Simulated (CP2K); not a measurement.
# B3LYP/def2-SVP run of C2H3F3 (SMILES FCC(F)F)

What is the vertical ionisation energy of C2H3F3 at B3LYP/def2-SVP? 

The results are computed with CP2K 2026.2.

2 further runs of the same task are left out: 2 set aside as unsound or not needed.

**1. Starting point**

C2H3F3: 8 atoms, total charge 0, spin state singlet. SMILES: `FCC(F)F`. Geometry: relaxed at PBE0-D4/def2-TZVP. This is one conformer, not always the lowest.

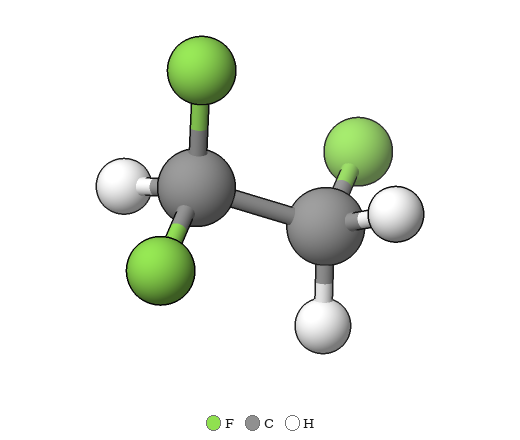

The structure, seen from a chosen angle (fluorine green, carbon grey, hydrogen white).

**2. A single-point energy at B3LYP/def2-SVP**

Contents of run.inp:

```
&GLOBAL
 PROJECT run
 RUN_TYPE ENERGY
 PRINT_LEVEL MEDIUM
&END GLOBAL
&FORCE_EVAL
 METHOD QUICKSTEP
 &DFT
  BASIS_SET_FILE_NAME ./def2_svp.basis
  POTENTIAL_FILE_NAME POTENTIAL
  &QS
   METHOD GAPW
   EPS_DEFAULT 1.0E-10
  &END QS
  &MGRID
   CUTOFF 280
   REL_CUTOFF 50
   NGRIDS 4
  &END MGRID
  &POISSON
   PERIODIC NONE
   POISSON_SOLVER MULTIPOLE
  &END POISSON
  &SCF
   SCF_GUESS ATOMIC
   EPS_SCF 1.0E-07
   MAX_SCF 80
   ADDED_MOS 3
   &DIAGONALIZATION
    ALGORITHM STANDARD
   &END DIAGONALIZATION
   &MIXING
    METHOD DIRECT_P_MIXING
    ALPHA 0.4
   &END MIXING
  &END SCF
  &XC
   &XC_FUNCTIONAL
    &HYB_GGA_XC_B3LYP
    &END HYB_GGA_XC_B3LYP
   &END XC_FUNCTIONAL
   &HF
    FRACTION 0.2
    &SCREENING
     EPS_SCHWARZ 1.0E-10
    &END SCREENING
    &MEMORY
     MAX_MEMORY 1050
    &END MEMORY
   &END HF
  &END XC
  &PRINT
   &MOMENTS
    PERIODIC F
    REFERENCE COM
    MAX_MOMENT 1
   &END MOMENTS
   &MO ON
    ENERGIES T
    OCCUPATION_NUMBERS T
    NDIGITS 6
    &EACH
     QS_SCF 0
    &END EACH
    ADD_LAST NUMERIC
   &END MO
   &LOWDIN ON
   &END LOWDIN
   &HIRSHFELD OFF
   &END HIRSHFELD
   &MO_MOLDEN ON
    NDIGITS 8
   &END MO_MOLDEN
  &END PRINT
 &END DFT
 &SUBSYS
  &CELL
   ABC 9.2 9.5 9.7
   PERIODIC NONE
  &END CELL
  &COORD
   F     -1.142800    -0.681000     1.163100
   C     -0.188200     0.195100     0.711800
   C      0.172900    -0.152400    -0.711300
   F      0.824200    -1.335800    -0.756500
   F      1.011700     0.803600    -1.182200
   H      0.701700     0.118900     1.342500
   H     -0.588500     1.211500     0.747300
   H     -0.698800    -0.217000    -1.370500
  &END COORD
  &TOPOLOGY
   &CENTER_COORDINATES
   &END CENTER_COORDINATES
  &END TOPOLOGY
  &KIND F
   BASIS_SET def2-SVP
   POTENTIAL ALL
   LEBEDEV_GRID 194
   RADIAL_GRID 100
  &END KIND
  &KIND C
   BASIS_SET def2-SVP
   POTENTIAL ALL
   LEBEDEV_GRID 194
   RADIAL_GRID 100
  &END KIND
  &KIND H
   BASIS_SET def2-SVP
   POTENTIAL ALL
   LEBEDEV_GRID 194
   RADIAL_GRID 100
  &END KIND
 &END SUBSYS
&END FORCE_EVAL
```

Launch:

```bash
$ OMP_NUM_THREADS=1 cp2k.psmp -i run.inp -o run.out
```

Log:

```text
CP2K| version string:                                       CP2K version 2026.2
[...]
 GLOBAL| Method name                                                        CP2K
[...]
 GLOBAL| Run type                                                         ENERGY
[...]
 DFT| Spin restricted Kohn-Sham (RKS) calculation                            RKS
 DFT| Multiplicity                                                             1
[...]
 DFT| Charge                                                                   0
[...]
 FUNCTIONAL| HYB_GGA_XC_B3LYP:
[...]
 QS| Method:                                                                GAPW
[...]
 QS| Density cutoff [a.u.]:                                                140.0
[...]
 QS| Relative density cutoff [a.u.]:                                        25.0
[...]
                             - Atoms:                                          8
[...]
                             - Spherical basis functions:                     85
[...]
 Number of electrons:                                                         42
[...]
     1 P_Mix/Diag. 0.40E+00    3.2     0.51915252      -377.9853424119 -3.78E+02
[...]
    14 DIIS/Diag.  0.58E-07    1.3     0.00000003      -377.2422049100 -3.41E-13
  *** SCF run converged in    14 steps ***
[...]
  Overlap energy of the core charge distribution:               0.00000251426379
  Self energy of the core charge distribution:               -376.14708416910514
  Core Hamiltonian energy:                                    -26.67257722271475
  Hartree energy:                                              84.02400113064611
  Exchange-correlation energy:                                -12.54586458440245
  Hartree-Fock Exchange energy:                                -8.32368757179045
[...]
                     Mulliken Population Analysis
 #  Atom  Element  Kind  Atomic population                           Net charge
       1     F        1          9.265590                             -0.265590
       2     C        2          5.732212                              0.267788
       3     C        2          5.613124                              0.386876
       4     F        1          9.217016                             -0.217016
       5     F        1          9.225411                             -0.225411
       6     H        3          0.976053                              0.023947
       7     H        3          0.978852                              0.021148
       8     H        3          0.991743                              0.008257
 # Total charge                             42.000000                 -0.000000
[...]
  Dipole moment [Debye]
    X= -0.5528225E+00 Y=  0.1309320E+01 Z=  0.1873479E+00  Total=      1.4335382
 ENERGY| Total FORCE_EVAL ( QS ) energy [hartree]           -377.242204909986413
[...]
```

Wall time 20 s (1 thread of Arm Neoverse V1, shared host); peak memory 0.52 GiB.

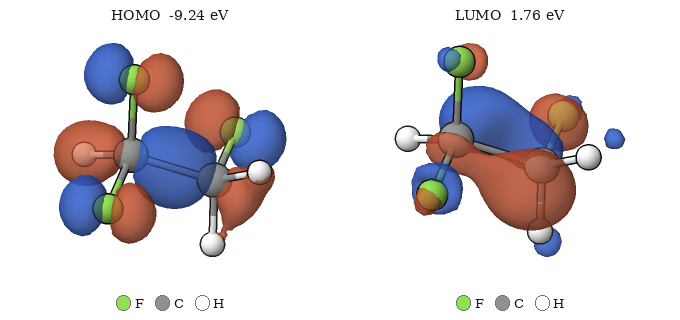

Frontier orbitals of this run, surfaces at ±0.2 Å^-3/2.

**3. The doublet cation**

Contents of mol.inp:

```
&FORCE_EVAL
 METHOD QUICKSTEP
 &DFT
  BASIS_SET_FILE_NAME ./def2_svp.basis
  POTENTIAL_FILE_NAME POTENTIAL
  CHARGE 1
  MULTIPLICITY 2
  SPIN_POLARIZED T
  &QS
   METHOD GAPW
   EPS_DEFAULT 1.0E-10
  &END QS
  &MGRID
   CUTOFF 280
   REL_CUTOFF 50
   NGRIDS 4
  &END MGRID
  &POISSON
   PERIODIC NONE
   POISSON_SOLVER MULTIPOLE
  &END POISSON
  &SCF
   SCF_GUESS ATOMIC
   EPS_SCF 1.0E-06
   MAX_SCF 50
   &OT ON
    MINIMIZER DIIS
    PRECONDITIONER FULL_ALL
   &END OT
   &OUTER_SCF
    EPS_SCF 1.0E-06
    MAX_SCF 5
   &END OUTER_SCF
  &END SCF
  &XC
   &XC_FUNCTIONAL
    &HYB_GGA_XC_B3LYP
    &END HYB_GGA_XC_B3LYP
   &END XC_FUNCTIONAL
   &HF
    FRACTION 0.2
    &SCREENING
     EPS_SCHWARZ 1.0E-10
     SCREEN_ON_INITIAL_P F
    &END SCREENING
    &INTERACTION_POTENTIAL
     POTENTIAL_TYPE COULOMB
    &END INTERACTION_POTENTIAL
    &MEMORY
     MAX_MEMORY 1050
    &END MEMORY
   &END HF
  &END XC
  &PRINT
   &MOMENTS
    PERIODIC F
    REFERENCE COM
    MAX_MOMENT 1
   &END MOMENTS
   &MO_CUBES
    NLUMO 1
    NHOMO -1
    WRITE_CUBE F
   &END MO_CUBES
   &LOWDIN ON
   &END LOWDIN
   &HIRSHFELD OFF
   &END HIRSHFELD
  &END PRINT
 &END DFT
 &SUBSYS
  &CELL
   ABC [angstrom] 9.2 9.5 9.7
   PERIODIC NONE
  &END CELL
  &COORD
   F      3.522750     4.131150     6.027100
   C      4.477350     5.007250     5.575800
   C      4.838450     4.659750     4.152700
   F      5.489750     3.476350     4.107500
   F      5.677250     5.615750     3.681800
   H      5.367250     4.931050     6.206500
   H      4.077050     6.023650     5.611300
   H      3.966750     4.595150     3.493500
  &END COORD
  &KIND F
   BASIS_SET def2-SVP
   POTENTIAL ALL
   LEBEDEV_GRID 194
   RADIAL_GRID 100
  &END KIND
  &KIND C
   BASIS_SET def2-SVP
   POTENTIAL ALL
   LEBEDEV_GRID 194
   RADIAL_GRID 100
  &END KIND
  &KIND H
   BASIS_SET def2-SVP
   POTENTIAL ALL
   LEBEDEV_GRID 194
   RADIAL_GRID 100
  &END KIND
 &END SUBSYS
&END FORCE_EVAL

&GLOBAL
 PROJECT mol
 RUN_TYPE ENERGY
 PRINT_LEVEL MEDIUM
&END GLOBAL
```

Launch:

```bash
$ OMP_NUM_THREADS=1 cp2k.psmp mol.inp > mol.out
```

Log, cut to the lines that bear on the results:

```text
CP2K| version string:                                       CP2K version 2026.2
[...]
 GLOBAL| Method name                                                        CP2K
[...]
 GLOBAL| Run type                                                         ENERGY
[...]
 DFT| Spin unrestricted (spin-polarized) Kohn-Sham calculation               UKS
 DFT| Multiplicity                                                             2
[...]
 DFT| Charge                                                                   1
[...]
 FUNCTIONAL| HYB_GGA_XC_B3LYP:
[...]
 QS| Method:                                                                GAPW
[...]
 QS| Density cutoff [a.u.]:                                                140.0
[...]
 QS| Relative density cutoff [a.u.]:                                        25.0
[...]
                             - Atoms:                                          8
[...]
                             - Spherical basis functions:                     85
[...]
 Number of electrons:                                                         21
[...]
     1 OT DIIS     0.15E+00    4.2     0.18636428      -356.9529751359 -3.57E+02
[...]
    26 OT DIIS     0.15E+00    2.2     0.00000074      -376.7965080602 -3.02E-09
  *** SCF run converged in    26 steps ***
[...]
  Overlap energy of the core charge distribution:               0.00000251426379
  Self energy of the core charge distribution:               -376.14708416910514
  Core Hamiltonian energy:                                    -27.39015891931897
  Hartree energy:                                              84.85233517319051
  Exchange-correlation energy:                                -12.20219881835240
  Hartree-Fock Exchange energy:                                -8.21530758285818
[...]
                     Mulliken Population Analysis
 #  Atom  Element  Kind  Atomic population (alpha,beta) Net charge  Spin moment
       1     F        1         4.647371     4.423091    -0.070462     0.224280
       2     C        2         2.939801     2.799626     0.260573     0.140175
       3     C        2         2.857869     2.741350     0.400781     0.116519
       4     F        1         4.612240     4.429832    -0.042072     0.182409
[...]
  Dipole moment [Debye]
    X= -0.1209648E+01 Y=  0.1933836E+01 Z=  0.5769268E+00  Total=      2.3528316
[...]
 HOMO - LUMO gap [eV] :    2.333944
 ENERGY| Total FORCE_EVAL ( QS ) energy [hartree]           -376.796508060196061
[...]
```

Run time: 2.9 min. Hardware: 1 thread of Arm Neoverse V1, shared host; peak memory 0.62 GiB.

**4. Summary of results**

At B3LYP/def2-SVP:

| quantity | value |
| --- | --- |
| singlet C2H3F3: total energy | -377.24220 Eh |
| singlet C2H3F3: dipole moment | 1.43 D |
| singlet C2H3F3: HOMO energy | -9.24 eV |
| singlet C2H3F3: LUMO energy | 1.76 eV |
| singlet C2H3F3: HOMO–LUMO gap | 11.00 eV |
| doublet cation: total energy | -376.79651 Eh |
| doublet cation: HOMO energy (highest over α and β) | -17.36 eV |
| doublet cation: LUMO energy (lowest over α and β) | -15.03 eV |
| doublet cation: ⟨S²⟩ | 0.752 |
| vertical ionisation energy (to the doublet cation) | 12.128 eV |

**Reading.** The vertical ionisation energy comes to 12.13 eV (1170 kJ/mol). The negative HOMO energy of the first species, 9.24 eV, lies 2.89 eV below that difference.
